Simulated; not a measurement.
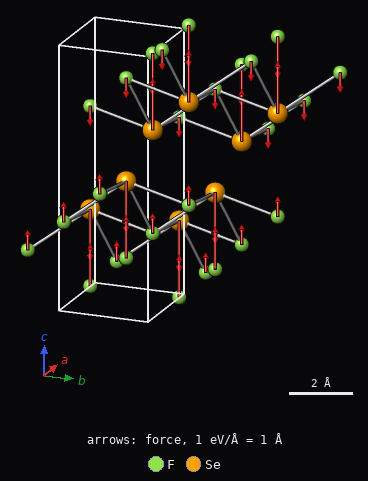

Starting geometry of crystalline SeF₂ (a generated structure, set up in P4/nmm) with the computed forces as red arrows. The picture is a ball-and-stick view of the cell of the calculation, repeated 2 × 2 × 1 with one cell outlined, seen from a free direction.

The start is a swapped structure.

These are results of DFT, PAW plane waves, r2SCAN, not measurements. Set-up: plane-wave cutoff 500 eV; k-point mesh 9 × 9 × 3; occupations fermi dirac; smearing width 0.0462 eV; no spin polarisation; cell and atoms relaxed; force threshold 0.03 eV/Å; at most 80 steps.

Q: Is this structure relaxed? If not, where do the atoms go?

A: It isn't relaxed: the largest force vector, on Se atoms, is 1.80 eV/Å. The final displacements have little in common with the starting forces (cosine between the two patterns −0.19). The largest moves relative to the cell, 0.80 Å, are those of Se atoms. By element the largest moves are Se 0.80 Å, F 0.76 Å. The drawn cell changes as follows: a = b 3.097 → 3.814 Å (+23.2 %), c 9.022 → 6.026 Å (−33.2 %); the volume changes by +1.3 %. Near-neighbour distances that change, for instance: F–Se 3.508 → 1.789 Å, F–Se 2.606 → 1.789 Å, F–Se 2.450 → 3.236 Å, Se–Se 3.097 → 3.814 Å. New near contacts form: F–Se (3.51 → 1.79 Å), Se–Se (3.26 → 2.70 Å). The space group (tolerance 0.01 Å) goes from P4/nmm (No. 129) to P4/mmm (No. 123). The energy falls by 1380 meV per atom in 19 accepted moves (21 points after the start). With the target pressure of 5 GPa, the enthalpy E + pV changes by −1374 meV per atom. The largest force component goes from 1.8 to 0.00033 eV/Å. Pressure: −9.35 GPa at the start and 4.98 GPa at the end. The SCF was repeated twice at an unchanged geometry on a basis and grid sized afresh for the cell, which shifted the energy by 23.2 meV per atom at most.

Run time: the run behind this (6 atoms in its input) took 2.8 min of wall time on 2 threads of Arm Neoverse V2, with a peak memory of 0.61 GiB. Launch command: `dft run input.yaml --threads 2 --pin off --max-ram 2560MiB --backend cpu --events-out ev --progress --plain --runs-dir out`. The host was shared, and the program was a development build.
